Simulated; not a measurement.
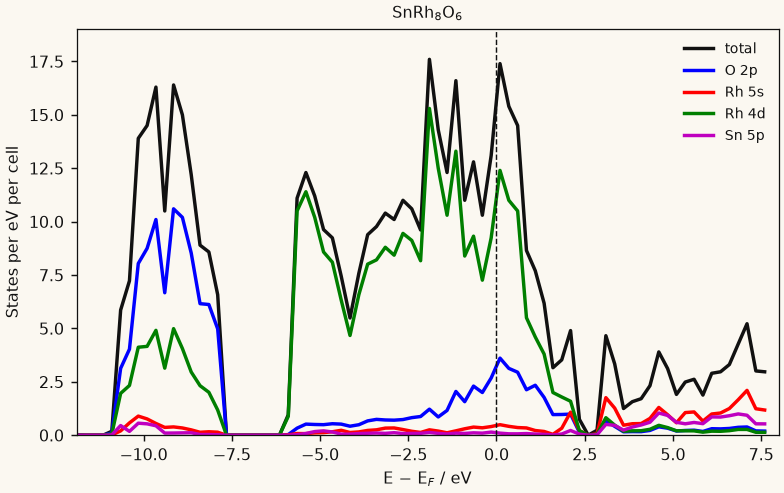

Density of states. Energies are counted from the Fermi level. The partial curves are projected on Löwdin-orthogonalised atomic shells.

The input:

```
crystal:
  lattice:
    - [2.822546, 4.88879, 0.0]
    - [-2.822546, 4.88879, 0.0]
    - [0.0, -3.259193, 5.257663]
  atoms:
    - { symbol: Sn, position: [0.0, 0.0, 0.0] }
    - { symbol: Rh, position: [0.44, 0.11, 0.33] }
    - { symbol: Rh, position: [0.78, 0.44, 0.33] }
    - { symbol: Rh, position: [0.11, 0.78, 0.33] }
    - { symbol: Rh, position: [0.56, 0.89, 0.67] }
    - { symbol: Rh, position: [0.22, 0.56, 0.67] }
    - { symbol: Rh, position: [0.89, 0.22, 0.67] }
    - { symbol: Rh, position: [0.33, 0.33, 0.99] }
    - { symbol: Rh, position: [0.67, 0.67, 0.01] }
    - { symbol: O, position: [0.393, 0.773, 0.249] }
    - { symbol: O, position: [0.083, 0.393, 0.249] }
    - { symbol: O, position: [0.773, 0.083, 0.249] }
    - { symbol: O, position: [0.607, 0.227, 0.751] }
    - { symbol: O, position: [0.917, 0.607, 0.751] }
    - { symbol: O, position: [0.227, 0.917, 0.751] }
  symmetry: { tolerance: 0.0003 }
kpoints:
  mp_grid: { grid: [4, 4, 4], shift: [0, 0, 0] }
magnetization:
  spin_polarized: false
scf:
  occupations: { method: fermi_dirac, width: 0.0215 }
  lower_state_search: "off"
  max_iter: 200
hamiltonian:
  pseudopotentials: { kind: paw }
  xc: r2scan
basis:
  ecutwfc: 500
  fft_grid_basis: typed
output:
  forces: true
  stress: true
  eigenvalues: true
  bader: true
  populations: true
  elf: true
  write_potential: true
  volumetric_format: npy
  dos:
    e_range: [-12, 8]
    de: 0.05
    projected: { site_lists: { O: [O], Rh: [Rh], Sn: [Sn] } }
checkpoint:
  read: saved_state
```

Launched with:
```bash
dft run input.yaml --threads 1 --pin off --max-ram 2560MiB --backend cpu --events-out ev --progress --plain --runs-dir out
```

### What is the density of states at the Fermi level?

It is a metal. The density of states at the Fermi level is about 15 per eV and cell (mean within 0.25 eV), or 1 per atom.

### Which states dominate at the Fermi level?

By projected weight, the states within 0.3 eV of the Fermi level are Rh 4d (70 %) and O 2p (20 %).

### Where is the centre of the Rh 4d band?

Over the range shown, the centre of the Rh 4d weight lies 2.9 eV below the Fermi level, and about 80 % of the shell is filled.

The structure was built from a prototype or by substitution, so it need not be a known phase. The atoms aren't at rest in this cell (largest force 4.1 eV/Å), so the relaxed material can differ. The cell is at 106 GPa in this functional.

Cost: the run behind this (15 atoms in its input) took 3.7 min of wall time on one thread of Arm Neoverse V1, with a peak memory of 0.94 GiB. The host was shared with other jobs. The program was a development build.
